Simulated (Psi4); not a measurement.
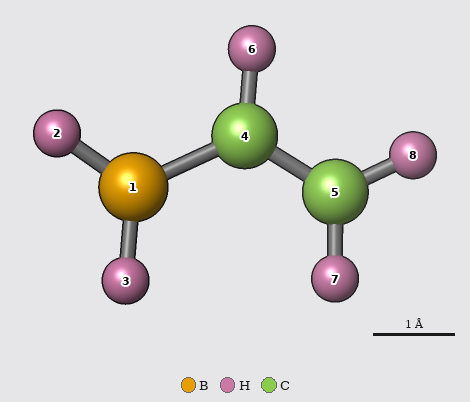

Figure 1. The structure as given in the input (ball-and-stick view, seen on its broad side; atoms are numbered from 1 in the order of the input). Bond lengths as drawn: B–C 1.54 Å, B–H 1.17 Å, C–C 1.33 Å and C–H 1.08 to 1.09 Å.

# Single-point calculation, with input and output: C$_{2}$H$_{5}$B

C$_{2}$H$_{5}$B (BH2(vinyl)), computed with FNO-CCSD(T)/def2-SVP, RHF (Psi4 1.11).

The geometry comes from this level: GFN2-xTB.

Input file (job.json)
```
{
  "schema_name": "qcschema_input",
  "schema_version": 1,
  "molecule": {
    "schema_name": "qcschema_molecule",
    "schema_version": 2,
    "symbols": ["B", "H", "H", "C", "C", "H", "H", "H"],
    "geometry": [1.28510825, 1.97189142, -0.76516901, 2.55500421, 2.57794548, -2.46779335, 0.91793447, 3.38385698, 0.89418061, 0.09707523, -0.69024136, -0.68748236, -1.34926445, -1.5193587, 1.20504056, 0.43301184, -1.99853655, -2.23206891, -1.77175052, -0.3353508, 2.80973929, -2.16708123, -3.39020646, 1.24357207],
    "molecular_charge": 0,
    "molecular_multiplicity": 1
  },
  "driver": "energy",
  "model": {
    "method": "fno-ccsd(t)",
    "basis": "def2-SVP"
  },
  "keywords": {
    "reference": "rhf",
    "scf_type": "pk",
    "freeze_core": true,
    "occ_tolerance": 0.0001
  }
}
```

Launch command:
```bash
psi4 --qcschema job.json -n 1 --memory 1600MB
```

The program's output
```
Psi4 1.11 release

   => Loading Basis Set <=

    Name: DEF2-SVP
    Role: ORBITAL
    Keyword: BASIS

         ---------------------------------------------------------
                                   SCF
                              RHF Reference
                        1 Threads,   1525 MiB Core
         ---------------------------------------------------------

  ==> Geometry <==

    Molecular point group: c1
    Full point group: C1

    Geometry (in Bohr), charge = 0, multiplicity = 1:

       Center              X                  Y                   Z               Mass
    ------------   -----------------  -----------------  -----------------  -----------------
         B            1.307862200902     2.085915294424    -0.716135541345    11.009305360000
         H            2.577758160902     2.691969354424    -2.418759881345     1.007825032230
         H            0.940688420902     3.497880854424     0.943214078655     1.007825032230
         C            0.119829180902    -0.576217485576    -0.638448891345    12.000000000000
         C           -1.326510499098    -1.405334825576     1.254074028655    12.000000000000
         H            0.455765790902    -1.884512675576    -2.183035441345     1.007825032230
         H           -1.748996569098    -0.221326925576     2.858772758655     1.007825032230
         H           -2.144327279098    -3.276182585576     1.292605538655     1.007825032230

  Running in c1 symmetry.

  Rotational constants: A =      1.70641  B =      0.33269  C =      0.27841 [cm^-1]
  Rotational constants: A =  51156.98840  B =   9973.77326  C =   8346.55154 [MHz]
  Nuclear repulsion =   58.129024880288242

  Charge       = 0
  Multiplicity = 1
  Electrons    = 22
  Nalpha       = 11
  Nbeta        = 11

  ==> Algorithm <==

  SCF Algorithm Type is PK.
  DIIS enabled.
  MOM disabled.
  Fractional occupation disabled.
  Guess Type is SAD.
  Energy threshold   = 1.00e-08
  Density threshold  = 1.00e-08
  Integral threshold = 1.00e-12

  ==> Primary Basis <==

  Basis Set: DEF2-SVP
    Blend: DEF2-SVP
    Number of shells: 33
    Number of basis functions: 67
    Number of Cartesian functions: 70
    Spherical Harmonics?: true
    Max angular momentum: 2

  ==> Integral Setup <==

  Using in-core PK algorithm.
   Calculation information:
      Number of atoms:                   8
      Number of AO shells:              33
      Number of primitives:             61
      Number of atomic orbitals:        70
      Number of basis functions:        67

      Integral cutoff                 1.00e-12
      Number of threads:                 1

  Performing in-core PK
  Using 5191562 doubles for integral storage.
  We computed 155169 shell quartets total.
  Whereas there are 157641 unique shell quartets.

  ==> DiskJK: Disk-Based J/K Matrices <==

    J tasked:                  Yes
    K tasked:                  Yes
    wK tasked:                  No
    Memory [MiB]:             1144
    Schwarz Cutoff:          1E-12

  Minimum eigenvalue in the overlap matrix is 3.0657933630E-03.
  Reciprocal condition number of the overlap matrix is 5.5835184552E-04.
    Using symmetric orthogonalization.

  ==> Pre-Iterations <==

  SCF Guess: Superposition of Atomic Densities via on-the-fly atomic UHF (no occupation information).

   -------------------------
    Irrep   Nso     Nmo
   -------------------------
     A         67      67
   -------------------------
    Total      67      67
   -------------------------

  ==> Iterations <==

                        Total Energy        Delta E     RMS |[F,P]|

   @RHF iter SAD:  -102.28539043887223   -1.02285e+02   0.00000e+00
   @RHF iter   1:  -103.15452384466478   -8.69133e-01   4.35425e-03 ADIIS/DIIS
   @RHF iter   2:  -103.20547890402278   -5.09551e-02   1.77699e-03 ADIIS/DIIS
   @RHF iter   3:  -103.21339257449895   -7.91367e-03   4.04496e-04 ADIIS/DIIS
   @RHF iter   4:  -103.21402181486135   -6.29240e-04   1.20348e-04 ADIIS/DIIS
   @RHF iter   5:  -103.21406272198479   -4.09071e-05   2.24955e-05 DIIS
   @RHF iter   6:  -103.21406715557740   -4.43359e-06   1.19626e-05 DIIS
   @RHF iter   7:  -103.21406798009282   -8.24515e-07   4.20195e-06 DIIS
   @RHF iter   8:  -103.21406812059223   -1.40499e-07   7.03082e-07 DIIS
   @RHF iter   9:  -103.21406812420607   -3.61383e-09   1.22953e-07 DIIS
   @RHF iter  10:  -103.21406812429919   -9.31237e-11   2.63160e-08 DIIS
   @RHF iter  11:  -103.21406812430450   -5.31486e-12   4.85929e-09 DIIS
  Energy and wave function converged.

  ==> Post-Iterations <==

    Orbital Energies [Eh]
    ---------------------

    Doubly Occupied:

       1A    -11.258366     2A    -11.213657     3A     -7.596378
       4A     -1.032769     5A     -0.797663     6A     -0.684852
       7A     -0.628206     8A     -0.565155     9A     -0.480891
      10A     -0.468544    11A     -0.390535

    Virtual:

      12A      0.065147    13A      0.203676    14A      0.205268
      15A      0.229586    16A      0.250752    17A      0.278610
      18A      0.316407    19A      0.331542    20A      0.361773
      21A      0.406258    22A      0.529196    23A      0.533582
      24A      0.600685    25A      0.643501    26A      0.716060
      27A      0.726911    28A      0.818477    29A      0.843504
      30A      0.882433    31A      0.885379    32A      0.911450
      33A      0.915951    34A      0.955200    35A      1.046858
      36A      1.100225    37A      1.169942    38A      1.242467
      39A      1.314993    40A      1.448056    41A      1.525799
      42A      1.615765    43A      1.648912    44A      1.690127
      45A      1.867249    46A      1.878804    47A      1.937059
      48A      2.010758    49A      2.018329    50A      2.119039
      51A      2.127455    52A      2.132646    53A      2.195148
      54A      2.237700    55A      2.367017    56A      2.457466
      57A      2.479462    58A      2.659944    59A      2.677656
      60A      2.803567    61A      2.816197    62A      2.919456
      63A      2.998772    64A      3.138156    65A      3.206457
      66A      3.428458    67A      3.666931

    Final Occupation by Irrep:
              A
    DOCC [    11 ]
    NA   [    11 ]
    NB   [    11 ]

  @RHF Final Energy:  -103.21406812430450

   => Energetics <=

    Nuclear Repulsion Energy =             58.1290248802882417
    One-Electron Energy =                -252.4521551301994577
    Two-Electron Energy =                  91.1090621256067266
    Total Energy =                       -103.2140681243045037

Computation Completed

Properties will be evaluated at   0.000000,   0.000000,   0.000000 [a0]

Properties computed using the SCF density matrix

 Multipole Moments:

 ------------------------------------------------------------------------------------
     Multipole            Electronic (a.u.)      Nuclear  (a.u.)        Total (a.u.)
 ------------------------------------------------------------------------------------

 L = 1.  Multiply by 2.5417464519 to convert [e a0] to [Debye]
 Dipole X            :          0.3729194           -0.6198884           -0.2469689
 Dipole Y            :          0.3159912           -0.6519094           -0.3359181
 Dipole Z            :         -0.4296230            0.6058702            0.1762472
 Magnitude           :                                                    0.4526563

 ------------------------------------------------------------------------------------

	total time  =          1 seconds =       0.02 minutes
 MINTS: Wrapper to libmints.

   Calculation information:
      Number of threads:                 1
      Number of atoms:                   8
      Number of AO shells:              33
      Number of SO shells:              33
      Number of primitives:             61
      Number of atomic orbitals:        70
      Number of basis functions:        67

      Number of irreps:                  1
      Integral cutoff                 1.00e-12
      Number of functions per irrep: [  67 ]

 OEINTS: Overlap, kinetic, potential, dipole, and quadrupole integrals
         stored in file 35.

      Computing two-electron integrals...done
      Computed 2532965 non-zero two-electron integrals.
        Stored in file 33.

        *******************************************************
        *                                                     *
        *               Frozen Natural Orbitals               *
        *                                                     *
        *******************************************************

        ==> Transform (OV|OV) integrals <==

	Presorting SO-basis two-electron integrals.
	Sorting File: SO Ints (nn|nn) nbuckets = 1
	Constructing frozen core operators
	Starting first half-transformation.
	Sorting half-transformed integrals.
	First half integral transformation complete.
	Starting second half-transformation.
	Two-electron integral transformation complete.

        ==> Build MP2 amplitudes, OPDM, and NOs <==

        OS MP2 correlation energy:            -0.275369991521
        SS MP2 correlation energy:            -0.073203908356
        MP2 correlation energy:               -0.348573899876
      * MP2 total energy:                   -103.562642024181

        Cutoff for significant NO occupancy: 1.000e-04

        No. virtuals per irrep (original):  [  56 ]
        No. virtuals per irrep (truncated): [  54 ]

        Retaining 54 of 56 virtual orbitals.

	total time  =          0 seconds =       0.00 minutes

        ==> Transform all two-electron integrals <==

	Presorting SO-basis two-electron integrals.
	Sorting File: SO Ints (nn|nn) nbuckets = 1
	Constructing frozen core operators
	Starting first half-transformation.
	Sorting half-transformed integrals.
	First half integral transformation complete.
	Starting second half-transformation.
	Two-electron integral transformation complete.

	total time  =          1 seconds =       0.02 minutes

        **********************************************************
        *                                                        *
        *                   CCSD Integral Sort                   *
        *                                                        *
        **********************************************************

        CC integral sort will use                    100.95 mb

        Number of (ab|cd) temporary files:                2
        Number of (ab|ci) temporary files:                3
        Starting temporary file number:                 270

        Initial sort........done.

        Sort (IJ|KL)........done.
        Sort (IJ|KA) 1/2....done.
        Sort (IJ|KA) 2/2....done.
        Sort (IA|JB)........done.
        Sort (IJ|AB)........done.
        Sort (IA|BC) 1/3....done.
        Sort (IA|BC) 2/3....done.
        Sort (IA|BC) 3/3....done.
        Sort (AB|CD) 1/2....done.
        Sort (AB|CD) 2/2....done.

	total time  =          0 seconds =       0.00 minutes

        *****************************************************
        *                                                   *
        *                       CCSD                        *
        *                                                   *
        *****************************************************

  ==> Input parameters <==

        Freeze core orbitals?                 yes
        Use frozen natural orbitals?          yes
        r_convergence:                  1.000e-07
        e_convergence:                  1.000e-06
        Number of DIIS vectors:                 8
        Number of frozen core orbitals:         3
        Number of active occupied orbitals:     8
        Number of active virtual orbitals:     54
        Number of frozen virtual orbitals:      2

  ==> Memory <==

        available memory =                           1525.88 mb
        minimum memory requirements for CCSD =          4.33 mb
        (T) algorithm:                                  3.08 mb (low-memory)
        memory requirements for CCSD(T) =               3.08 mb

  ==> Define tiling <==

        v(ab,cd) diagrams will be evaluated in   1 blocks.
        v(ab,ci) diagrams will be evaluated in   1 blocks over ov2.
        v(ab,ci) diagrams will be evaluated in   1 blocks over ov.

  Allocate cpu memory (    21.15 mb).....done.
  Initialize cpu memory..................done.

  ==> MP4(SDQ) <==

        1st-order doubles amplitudes...............done.
        MP2 energy.................................done.
        MP3 energy.................................done.
        2nd-order singles and doubles amplitudes...done.
        MP4(SD)....................................done.
        MP4(Q).....................................done.

  Begin singles and doubles coupled cluster iterations

   Iter  DIIS          Energy       d(Energy)          |d(T)|     time
      0   0 1   -0.3853833097   -0.3853833097    0.0170982890        0
      1   1 1   -0.3874540509   -0.0020707412    0.0080181169        0
      2   2 1   -0.3888598114   -0.0014057605    0.0039555302        1
      3   3 1   -0.3888210126    0.0000387988    0.0006780271        0
      4   4 1   -0.3887859128    0.0000350998    0.0002379804        0
      5   5 1   -0.3887863521   -0.0000004392    0.0000699910        0
      6   6 1   -0.3887891135   -0.0000027615    0.0000298963        0
      7   7 1   -0.3887890746    0.0000000389    0.0000095319        0
      8   8 1   -0.3887887133    0.0000003613    0.0000028238        0
      9   8 2   -0.3887887558   -0.0000000424    0.0000006782        0
     10   8 3   -0.3887887730   -0.0000000172    0.0000002400        0
     11   8 4   -0.3887887770   -0.0000000040    0.0000000629        0

  CCSD iterations converged!

        T1 diagnostic:                         0.010320193115
        D1 diagnostic:                         0.035350915347

        OS MP2 FNO correction:                -0.000448152719
        SS MP2 FNO correction:                -0.000062106653
        MP2 FNO correction:                   -0.000510259372

        OS MP2 correlation energy:            -0.275369991521
        SS MP2 correlation energy:            -0.073203908356
        MP2 correlation energy:               -0.348573899876
      * MP2 total energy:                   -103.562642024181

        OS MP2.5 correlation energy:          -0.293420251340
        SS MP2.5 correlation energy:          -0.072327383455
        MP2.5 correlation energy:             -0.365747634795
      * MP2.5 total energy:                 -103.579815759100

        OS MP3 correlation energy:            -0.311470511159
        SS MP3 correlation energy:            -0.071450858555
        MP3 correlation energy:               -0.382921369714
      * MP3 total energy:                   -103.596989494018

        OS MP4(SDQ) correlation energy:       -0.318681283817
        SS MP4(SDQ) correlation energy:       -0.065009381012
        MP4(SDQ) correlation energy:          -0.388414299636
      * MP4(SDQ) total energy:              -103.602482423941

        OS CCSD correlation energy:           -0.320809804964
        SS CCSD correlation energy:           -0.068489231406
        CCSD correlation energy:              -0.389299036370
      * CCSD total energy:                  -103.603367160675

  Total time for CCSD iterations:        0.60 s (user)
                                         0.42 s (system)
                                            1 s (total)

  Time per iteration:                    0.05 s (user)
                                         0.03 s (system)
                                         0.09 s (total)

	total time  =          1 seconds =       0.02 minutes

        ==> Resort (ov|vv) integrals for low-memory (T) computation <==

        *******************************************************
        *                                                     *
        *                      CCSD(T)                        *
        *                                                     *
        *******************************************************

        Using low-memory algorithm.

        num_threads:                      1
        available memory:        1525.88 mb
        memory requirements:        3.08 mb

        Number of abc combinations: 27720

        Computing (T) correction...

        % complete  total time
              10.0         0 s
              20.0         1 s
              30.0         1 s
              40.0         1 s
              50.0         1 s
              60.0         1 s
              70.0         1 s
              80.0         1 s
              90.0         1 s

        (T) energy                            -0.012874246201

        CCSD(T) correlation energy            -0.402173282571
      * CCSD(T) total energy                -103.616241406876

	total time  =          1 seconds =       0.02 minutes

    Psi4 run time: 0:00:04.84
```

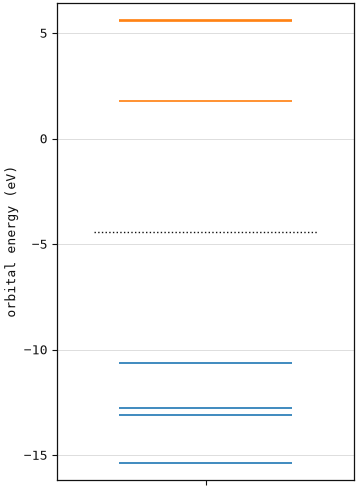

Figure 2. Orbital energies near the frontier (SCF reference); the dotted line parts filled from empty levels, and levels within 0.02 eV of each other stand side by side. Highest filled −10.63 eV, lowest empty 1.77 eV, 12.40 eV apart.

Results in brief

- outcome: converged
- total energy: −103.616241 hartree
- SCF energy: −103.214068 hartree
- MP2 energy: −103.562642 hartree
- CCSD energy: −103.603367 hartree
- correlation energy: −0.402173 hartree
- (T) correction: −0.012874 hartree
- basis functions: 67
- T1 diagnostic: 0.010
- HOMO of the SCF reference: −10.63 eV
- LUMO of the SCF reference: 1.77 eV
- hardware: 1 thread of Intel Xeon @ 2.90GHz (Ice Lake), 16 GiB of memory available, shared host
- wall time: 6 s
- peak memory: 0.34 GiB
